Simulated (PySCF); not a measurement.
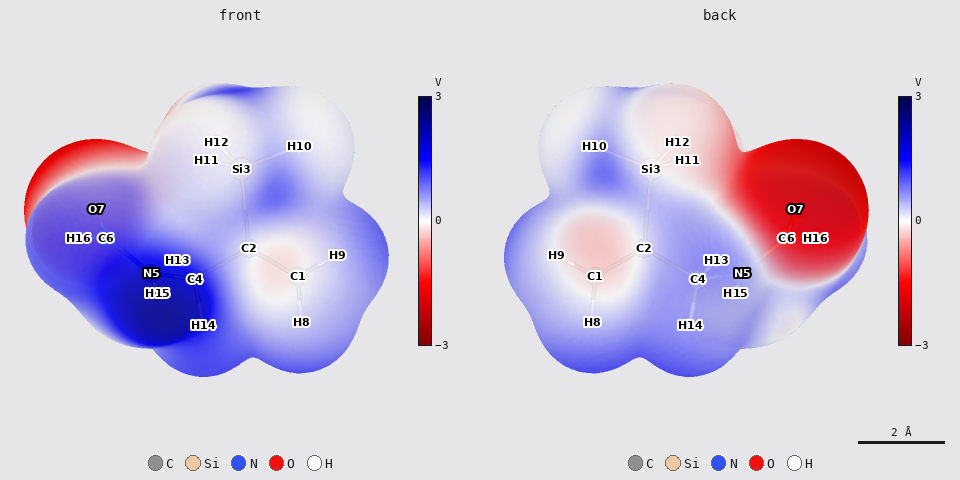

The picture shows: C₄H₉NOSi (SMILES C=C([SiH3])CNC=O). The molecular electrostatic potential painted on the density surface at 0.002 e/bohr³, seen from the front and from behind; the colour scale runs from red (negative) to blue (positive).

Geometry: GFN2-xTB.

The calculation used CAM-B3LYP/def2-SVPD, SCF density, gas phase (PySCF).

```yaml
atoms:
  - { symbol: C, position_ang: [-1.6381, 1.5962, -0.2554] }
  - { symbol: C, position_ang: [-0.8531, 0.5560, -0.0126] }
  - { symbol: Si, position_ang: [-0.5050, -0.1099, 1.7265] }
  - { symbol: C, position_ang: [-0.1890, -0.1776, -1.1476] }
  - { symbol: N, position_ang: [1.2547, -0.1891, -1.0150] }
  - { symbol: C, position_ang: [1.9248, -1.2759, -0.5950] }
  - { symbol: O, position_ang: [1.4317, -2.3474, -0.3468] }
  - { symbol: H, position_ang: [-1.8337, 1.9543, -1.2567] }
  - { symbol: H, position_ang: [-2.1323, 2.1296, 0.5388] }
  - { symbol: H, position_ang: [-1.3168, 0.6657, 2.6663] }
  - { symbol: H, position_ang: [0.9141, 0.0897, 2.0383] }
  - { symbol: H, position_ang: [-0.8583, -1.5246, 1.7739] }
  - { symbol: H, position_ang: [-0.4998, -1.2266, -1.1371] }
  - { symbol: H, position_ang: [-0.4548, 0.2672, -2.1133] }
  - { symbol: H, position_ang: [1.7351, 0.6892, -1.1236] }
  - { symbol: H, position_ang: [3.0130, -1.0879, -0.5209] }
```

### Where is the surface potential most negative and most positive?

The most negative region (about −2.0 V) lies over O7, the most positive (about +2.3 V) over H15. O7 is a likely acceptor of a hydrogen bond.

### What dipole moment does the calculation give?

Its dipole moment is 3.86 D.

Run time: the TDDFT CAM-B3LYP/def2-SVPD run behind this (16 atoms in its input) needed 1.8 min of wall time on one thread of Arm Neoverse N1, with a peak memory of 1 GiB. The host was shared, so the time is rough.
